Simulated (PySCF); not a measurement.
**Run report: AlOF₂, GW calculation**

System: AlOF₂, multiplicity 2.
Method: G0W0 (BP86)/6-311G**, UKS (PySCF 2.14.0).

The geometry comes from this level: PBE0-D4/def2-TZVP.

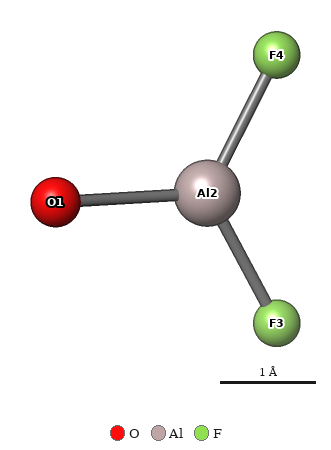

Figure 1. The structure as given in the input (ball-and-stick view, seen at a tilt; atoms are numbered from 1 in the order of the input). Sticks mark near contacts. Bond lengths as drawn: Al–F 1.63 Å and Al–O 1.72 Å.

### The input (calc.py)
```python
# [O][Al]([F])[F]
from pyscf import gto, dft
from pyscf.gw.ugw_ac import UGWAC

mol = gto.M(
    atom='''
O      0.682900    -0.910900     1.260000
Al    -0.000600     0.004300    -0.032400
F     -1.477200    -0.401600    -0.592500
F      0.850400     1.247900    -0.655300
''',
    spin=1,
    basis='6-311g**',
    max_memory=1860,
    verbose=3,
)

ks = dft.UKS(mol)
ks.xc = 'bp86'
ks.grids.level = 4
ks.conv_tol = 1e-10
ks.kernel()
if not ks.converged:
    ks = ks.newton().run(ks.mo_coeff, ks.mo_occ)

e_final = ks.e_tot
print('E(%s) = %.9f' % ('BP86', e_final))

nocc = mol.nelec[0]
orbs = list(range(max(0, nocc - 2), min(mol.nao, nocc + 2)))
mygw = UGWAC(ks)
mygw.orbs = orbs
mygw.kernel()
for s in range(2):
    print('spin', s)
    for p in orbs:
        print('%4d %12.4f %12.4f' % (p + 1, ks.mo_energy[s][p] * 27.211386, mygw.mo_energy[s][p] * 27.211386))
```

Launch command:
```bash
OMP_NUM_THREADS=1 python calc.py
```

### Output
```
WARN: HOMO -0.39711849658631 >= LUMO -0.39711849658631

converged SCF energy = -517.531966422924  <S^2> = 0.75219893  2S+1 = 2.0021977
E(BP86) = -517.531966423
KeyError: '6311gststrifit'
```

### What the run reported

- outcome: refused by the program
- total energy: −517.531966 hartree
- basis functions: 80
- ⟨S²⟩: 0.752
- dipole moment: 0.25 D
- hardware: 1 thread of Intel Xeon (Sapphire Rapids), 16 GiB of memory available, shared host

### What went wrong

The field converged, but a later step was refused: “KeyError”

Run time: the PySCF run behind this (4 atoms in its input) lasted 9.9 s of wall time on one thread of Intel Xeon Platinum 8488C (Sapphire Rapids). The machine was shared, so the time is rough.
